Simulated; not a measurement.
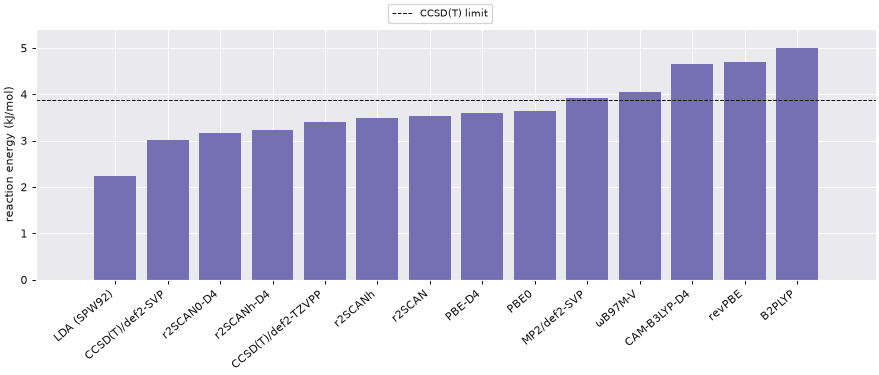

Electronic reaction energy of Si₂H₄OBrCl (O[Si]([SiH3])(Cl)Br) + CH₆ClNSi (CN[SiH2]Cl) → CH₈ClNSi₂ (CN[SiH]([SiH3])Cl) + SiH₂OBrCl (O[SiH](Cl)Br) (SMILES in brackets) at several levels (functionals in def2-TZVPP unless a basis is named), isolated molecules at PBE0-D4 triple-zeta geometries, minima by their frequencies, no zero-point or thermal terms. The line is frozen-core CCSD(T) at the basis limit (MP2 extrapolated from triple and quadruple zeta, plus CCSD(T) less MP2 in a smaller set). B2PLYP holds a correlation term that converges slowly with the basis, so part of the distance to the limit is basis error. No dispersion term is added to r2SCANh, r2SCAN, PBE0, revPBE and B2PLYP. The distance of CCSD(T)/def2-SVP, CCSD(T)/def2-TZVPP and MP2/def2-SVP to the limit includes basis error.

What do zero-point energy and temperature add?

Answer. Zero-point change 0.5 kJ/mol; at 298.15 K and 1 bar the CCSD(T) limit plus thermal terms gives an enthalpy of reaction of 3.9 and a free energy of 3.9 kJ/mol (harmonic PBE0-D4 modes, ideal gas).

What range do the values span, the line included?

Answer. From 2.2 kJ/mol (LDA (SPW92)) to 5.0 kJ/mol (B2PLYP).

Caveats: no scalar relativity up to krypton; outer-core shells are correlated without core-valence functions, which makes the correlated values less sure; one conformer of each flexible molecule.
